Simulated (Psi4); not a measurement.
## Polarizability calculation, with input and output: AlNH3O

System: AlNH3O, multiplicity 2, SMILES [NH2][Al][OH].
Method: B3LYP5/pcSseg-1, UKS (Psi4 1.11).

The geometry comes from this level: PBE0-D4/def2-TZVP.

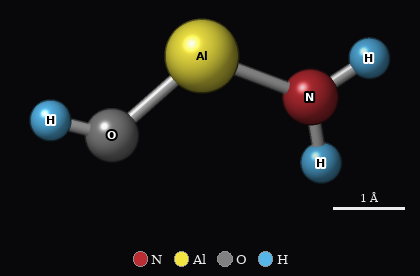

Figure 1. The structure (ball-and-stick view, seen at a tilt). Sticks mark near contacts. Bond lengths as drawn: Al–N 1.77 Å, Al–O 1.71 Å, H–N 1.01 Å and H–O 0.96 Å.

**Input file (run.py)**
```python
import psi4

psi4.set_memory(1600000000)
psi4.set_num_threads(1)
psi4.set_output_file('run.log', False)

m = psi4.geometry("""
0 2
N
Al 1 1.769025
O 2 1.705439 1 116.07671
H 1 1.008658 2 124.12916 3 -0.00199
H 1 1.006125 4 110.91983 2 179.99754
H 3 0.95553 2 122.80363 1 -179.99891
no_reorient
no_com
""")

psi4.set_options({
    'basis': 'pcSseg-1',
    'reference': 'uks',
    'scf_type': 'mem_df',
})

E, wfn = psi4.properties("b3lyp5", properties=['dipole_polarizabilities'], molecule=m, return_wfn=True)
print(f'b3lyp5 energy: {E:.10f} Eh')
```

Run as:
```bash
python run.py
```

**Log**
```
h
    h
    h

    -----------------------------------------------------------------------

    Memory:     1.5 GiB
    Threads:    1
                ecpint, einsums, f̶o̶r̶t̶e̶, gauxc, gcp, g̶d̶m̶a̶, geometric, g̶p̶u̶_̶d̶f̶c̶c̶,
                i̶n̶t̶e̶g̶r̶a̶t̶o̶r̶x̶x̶, i̶p̶i̶, libefp, m̶d̶i̶, m̶p̶2̶d̶, m̶r̶c̶c̶, ooo,
                o̶p̶e̶n̶f̶e̶r̶m̶i̶o̶n̶p̶s̶i̶4̶, pcmsolver, p̶s̶i̶4̶f̶o̶c̶k̶c̶i̶, p̶s̶i̶x̶a̶s̶,
                p̶y̶e̶i̶n̶s̶u̶m̶s̶, r̶e̶s̶p̶, s̶i̶m̶i̶n̶t̶, s̶n̶s̶m̶p̶2̶,
                v̶2̶r̶d̶m̶_̶c̶a̶s̶s̶c̶f̶

   => Loading Basis Set <=

    Name: PCSSEG-1
    Role: ORBITAL
    Keyword: BASIS

         ---------------------------------------------------------
                                   SCF
                              UKS Reference
                        1 Threads,   1525 MiB Core
         ---------------------------------------------------------

  ==> Geometry <==

    Molecular point group: c1
    Full point group: C1

    Geometry (in Angstrom), charge = 0, multiplicity = 2:

       Center              X                  Y                   Z               Mass
    ------------   -----------------  -----------------  -----------------  -----------------
         N           -0.000000427099     0.436121083387    -1.505938204357    14.003074004430
         AL          -0.000000427099     0.436121083387     0.263086795643    26.981538530000
         O           -0.000000427099    -1.095715023886     1.012753603751    15.994914619570
         H            0.000028572142    -0.398820688067    -2.071856218212     1.007825032230
         H            0.000011281182     1.260783565873    -2.082322889673     1.007825032230
         H           -0.000015706369    -1.207643283753     1.961705470449     1.007825032230

  Running in c1 symmetry.

  Rotational constants: A =      1.20143  B =      0.21392  C =      0.18159 [cm^-1]
  Rotational constants: A =  36018.09534  B =   6413.11034  C =   5443.82409 [MHz]
  Nuclear repulsion =   93.731226671658831

  Charge       = 0
  Multiplicity = 2
  Electrons    = 31
  Nalpha       = 16
  Nbeta        = 15

  ==> Algorithm <==

  SCF Algorithm Type is MEM_DF.
  DIIS enabled.
  MOM disabled.
  Fractional occupation disabled.
  Guess Type is SAD.
  Energy threshold   = 1.00e-06
  Density threshold  = 1.00e-06
  Integral threshold = 1.00e-12

  ==> Primary Basis <==

  Basis Set: PCSSEG-1
    Blend: PCSSEG-1
    Number of shells: 33
    Number of basis functions: 73
    Number of Cartesian functions: 76
    Spherical Harmonics?: true
    Max angular momentum: 2

  ==> DFT Potential <==

   => LibXC <=

    Version 7.1.2

   => Composite Functional: B3LYP5 <=

    B3LYP5 Hyb-GGA Exchange-Correlation Functional

    Deriv               =              1
    GGA                 =           TRUE
    Meta                =          FALSE

    Exchange Hybrid     =           TRUE
    MP2 Hybrid          =          FALSE

   => Exchange Functionals <=

    0.0800   Slater exchange
    0.7200         Becke 88

   => Exact (HF) Exchange <=

    0.2000               HF

   => Correlation Functionals <=

    0.1900   Vosko, Wilk & Nusair (VWN5)
    0.8100   Lee, Yang & Parr

   => LibXC Density Thresholds  <==

    XC_HYB_GGA_XC_B3LYP5:  1.00E-15

   => Molecular Quadrature <=

    Radial Scheme          =       TREUTLER
    Pruning Scheme         =           NONE
    Nuclear Scheme         =       TREUTLER

    Blocking Scheme        =         OCTREE
    BS radius alpha        =              1
    Pruning alpha          =              1
    Radial Points          =             75
    Spherical Points       =            302
    Total Points           =         131091
    Total Blocks           =           1043
    Max Points             =            255
    Max Functions          =             73
    Weights Tolerance      =       1.00E-15

   => Loading Basis Set <=

    Name: (PCSSEG-1 AUX)
    Role: JKFIT
    Keyword: DF_BASIS_SCF

  ==> Integral Setup <==

  DFHelper Memory: AOs need 0.015 GiB; user supplied 0.917 GiB.
  SCF_SUBTYPE=INCORE selected. In-core MEM_DF algorithm will be used.
  Using in-core AOs.

  ==> MemDFJK: Density-Fitted J/K Matrices <==

    J tasked:                   Yes
    K tasked:                   Yes
    wK tasked:                   No
    Memory [MiB]:               939
    Algorithm:                 Core
    Schwarz Cutoff:           1E-12
    Mask sparsity (%):       2.6271
    Fitting Condition:        1E-10

   => Auxiliary Basis Set <=

  Basis Set: (PCSSEG-1 AUX)
    Blend: DEF2-UNIVERSAL-JKFIT
    Number of shells: 106
    Number of basis functions: 336
    Number of Cartesian functions: 401
    Spherical Harmonics?: true
    Max angular momentum: 4

  Cached 100.0% of DFT collocation blocks in 0.200 [GiB].

  Minimum eigenvalue in the overlap matrix is 2.6841997890E-02.
  Reciprocal condition number of the overlap matrix is 5.8617175391E-03.
    Using symmetric orthogonalization.

  ==> Pre-Iterations <==

  SCF Guess: Superposition of Atomic Densities via on-the-fly atomic UHF (no occupation information).

   -------------------------
    Irrep   Nso     Nmo
   -------------------------
     A         73      73
   -------------------------
    Total      73      73
   -------------------------

  ==> Iterations <==

                           Total Energy        Delta E     RMS |[F,P]|

   @DF-UKS iter SAD:  -373.41609499191202   -3.73416e+02   0.00000e+00
   @DF-UKS iter   1:  -373.56755852887579   -1.51464e-01   1.68249e-02 ADIIS/DIIS
   @DF-UKS iter   2:  -371.69871521703999    1.86884e+00   2.84983e-02 ADIIS/DIIS
   @DF-UKS iter   3:  -374.13188876675298   -2.43317e+00   2.02019e-03 ADIIS/DIIS
   @DF-UKS iter   4:  -374.14473810992865   -1.28493e-02   7.62581e-04 ADIIS/DIIS
   @DF-UKS iter   5:  -374.14579792943749   -1.05982e-03   3.00535e-04 ADIIS/DIIS
   @DF-UKS iter   6:  -374.14595376933795   -1.55840e-04   1.76060e-04 ADIIS/DIIS
   @DF-UKS iter   7:  -374.14601688088891   -6.31116e-05   1.60803e-05 DIIS
   @DF-UKS iter   8:  -374.14601791767791   -1.03679e-06   3.74377e-06 DIIS
   @DF-UKS iter   9:  -374.14601796747581   -4.97979e-08   8.43552e-07 DIIS
  Energy and wave function converged.

  ==> Post-Iterations <==

   Electrons on quadrature grid:
      Nalpha   =   16.0000193571 ; deviation = 1.936e-05
      Nbeta    =   15.0000192346 ; deviation = 1.923e-05
      Ntotal   =   31.0000385917 ; deviation = 3.859e-05

   @Spin Contamination Metric:   1.381516254E-03
   @S^2 Expected:                7.500000000E-01
   @S^2 Observed:                7.513815163E-01
   @S   Expected:                5.000000000E-01
   @S   Observed:                5.000000000E-01

    Orbital Energies [Eh]
    ---------------------

    Alpha Occupied:

       1A    -56.016233     2A    -19.090816     3A    -14.270567
       4A     -4.122556     5A     -2.680327     6A     -2.679870
       7A     -2.675534     8A     -0.966431     9A     -0.818201
      10A     -0.496234    11A     -0.468911    12A     -0.408277
      13A     -0.346448    14A     -0.316229    15A     -0.252502
      16A     -0.195070

    Alpha Virtual:

      17A     -0.005858    18A      0.031014    19A      0.043745
      20A      0.103990    21A      0.121398    22A      0.125784
      23A      0.158211    24A      0.215390    25A      0.302930
      26A      0.338466    27A      0.473209    28A      0.584561
      29A      0.591826    30A      0.607250    31A      0.644031
      32A      0.687923    33A      0.702899    34A      0.703588
      35A      0.789838    36A      0.845007    37A      0.854134
      38A      0.928578    39A      1.009293    40A      1.059732
      41A      1.144099    42A      1.491905    43A      1.518592
      44A      1.732415    45A      1.813653    46A      1.955910
      47A      2.047735    48A      2.059146    49A      2.158654
      50A      2.201837    51A      2.265905    52A      2.319077
      53A      2.321211    54A      2.334383    55A      2.450996
      56A      2.509297    57A      2.596316    58A      2.621114
      59A      2.774238    60A      2.867228    61A      2.972316
      62A      3.324001    63A      3.352585    64A      3.597618
      65A      4.360288    66A      4.900562    67A      5.476703
      68A      5.529601    69A      5.563311    70A      6.332429
      71A     11.810478    72A     11.874164    73A     11.956241

    Beta Occupied:

       1A    -56.013214     2A    -19.087934     3A    -14.268637
       4A     -4.118320     5A     -2.677363     6A     -2.673754
       7A     -2.672303     8A     -0.959776     9A     -0.814993
      10A     -0.492928    11A     -0.465864    12A     -0.398440
      13A     -0.330940    14A     -0.313728    15A     -0.251251

    Beta Virtual:

      16A     -0.093069    17A      0.014588    18A      0.040535
      19A      0.049617    20A      0.107942    21A      0.124992
      22A      0.132936    23A      0.180334    24A      0.228666
      25A      0.307912    26A      0.357110    27A      0.501754
      28A      0.593727    29A      0.600181    30A      0.625043
      31A      0.645975    32A      0.691168    33A      0.709576
      34A      0.710128    35A      0.796311    36A      0.857037
      37A      0.857818    38A      0.933146    39A      1.023206
      40A      1.066022    41A      1.146554    42A      1.495415
      43A      1.519402    44A      1.732865    45A      1.816762
      46A      1.959124    47A      2.050269    48A      2.061497
      49A      2.166475    50A      2.218392    51A      2.272135
      52A      2.324632    53A      2.325694    54A      2.337714
      55A      2.452929    56A      2.511503    57A      2.601365
      58A      2.623009    59A      2.774778    60A      2.871589
      61A      2.977364    62A      3.326777    63A      3.354752
      64A      3.598922    65A      4.360942    66A      4.906151
      67A      5.478649    68A      5.540994    69A      5.564935
      70A      6.334823    71A     11.812826    72A     11.880407
      73A     11.957891

    Final Occupation by Irrep:
              A
    DOCC [    15 ]
    SOCC [     1 ]
    NA   [    16 ]
    NB   [    15 ]

  @DF-UKS Final Energy:  -374.14601796747581

   => Energetics <=

    Nuclear Repulsion Energy =             93.7312266716588312
    One-Electron Energy =                -704.0806713237545864
    Two-Electron Energy =                 264.6542514162806583
    DFT Exchange-Correlation Energy =     -28.4508247316607417
    Empirical Dispersion Energy =           0.0000000000000000
    VV10 Nonlocal Energy =                  0.0000000000000000
    Total Energy =                       -374.1460179674758137

  UHF NO Occupations:
  HONO-2 :   14  A 1.9997045
  HONO-1 :   15  A 1.9996848
  HONO-0 :   16  A 1.0000000
  LUNO+0 :   17  A 0.0003152
  LUNO+1 :   18  A 0.0002955
  LUNO+2 :   19  A 0.0000577
  LUNO+3 :   20  A 0.0000070

Computation Completed

Properties will be evaluated at   0.000000,   0.000000,   0.000000 [a0]

Properties computed using the B3LYP5 density matrix

 Multipole Moments:

 ------------------------------------------------------------------------------------
     Multipole            Electronic (a.u.)      Nuclear  (a.u.)        Total (a.u.)
 ------------------------------------------------------------------------------------

 L = 1.  Multiply by 2.5417464519 to convert [e a0] to [Debye]
 Dipole X            :         -0.0000085            0.0000230            0.0000146
 Dipole Y            :          1.1072407           -0.7350636            0.3721770
 Dipole Z            :          2.3773786           -2.2901287            0.0872500
 Magnitude           :                                                    0.3822673

 ------------------------------------------------------------------------------------

         ---------------------------------------------------------
                       CPSCF Linear Response Solver
         ---------------------------------------------------------

   ==> Requested Responses <==

    Dipole polarizabilities

   ==> Coupled-Perturbed UKS Solver <==

    Maxiter             =         100
    Convergence         =   1.000E-06
    Number of equations =           6
   -----------------------------------------------------
     Iter   Residual RMS      Max RMS  Remain  Time [s]
   -----------------------------------------------------
    Guess      2.482e+00    2.579e+00       3         1
        1      1.145e+00    1.503e+00       3         3
        2      2.965e-01    3.825e-01       3         5
        3      8.333e-02    1.138e-01       3         6
        4      3.543e-02    5.101e-02       3         8
        5      9.715e-03    1.526e-02       3        10
        6      3.060e-03    5.068e-03       3        11
        7      7.986e-04    1.439e-03       3        13
        8      1.894e-04    3.048e-04       3        15
        9      5.595e-05    8.646e-05       3        16
       10      1.038e-05    1.626e-05       3        18
       11      2.350e-06    3.414e-06       2        20
       12      7.236e-07    9.310e-07       0        21
   -----------------------------------------------------

    Solver has converged.

   ==> Response Properties <==

    => Dipole polarizabilities <=

              X          Y          Z
    ----- ---------- ---------- ----------
      X     35.82367    0.00004   -0.00002
      Y      0.00004   36.08635   -5.06468
      Z     -0.00002   -5.06468   47.22268

	total time  =         26 seconds =       0.43 minutes
```

**Key numbers**

| quantity | value |
| --- | --- |
| outcome | converged |
| total energy | −374.146018 hartree |
| basis functions | 73 |
| ⟨S²⟩ | 0.751 |
| dipole moment | 0.97 D |
| hardware | 1 thread of Intel Xeon @ 2.80GHz (Skylake/Cascade Lake), 24 GiB of memory available, shared host |
| wall time | 28 s |
| peak memory | 0.42 GiB |
